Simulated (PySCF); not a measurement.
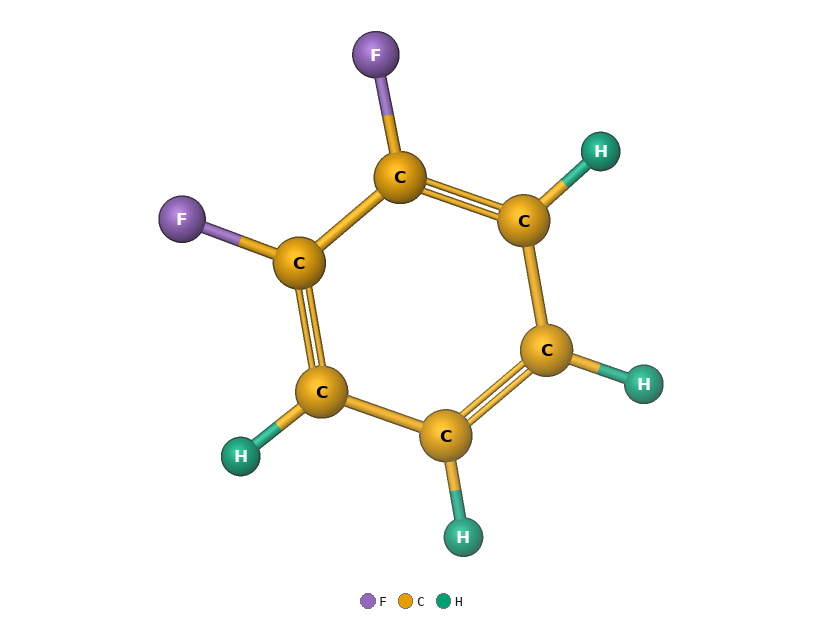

All atoms lie in one plane, which faces the viewer. Computed geometry: PBE0-D3(BJ)/def2-SVP optimisation. No frequency run is at hand to confirm it as a minimum.

> List the symmetry elements and name the point group.

It has 1 C2 axis and 2 mirror planes, so the point group is C2v. The group has 4 operations. The geometry is achiral, and symmetry allows a dipole moment.

The PBE0-D3(BJ)/def2-SVP geometry optimisation behind this (12 atoms in its input) took 28 s (wall time) on one thread (processor not recorded).
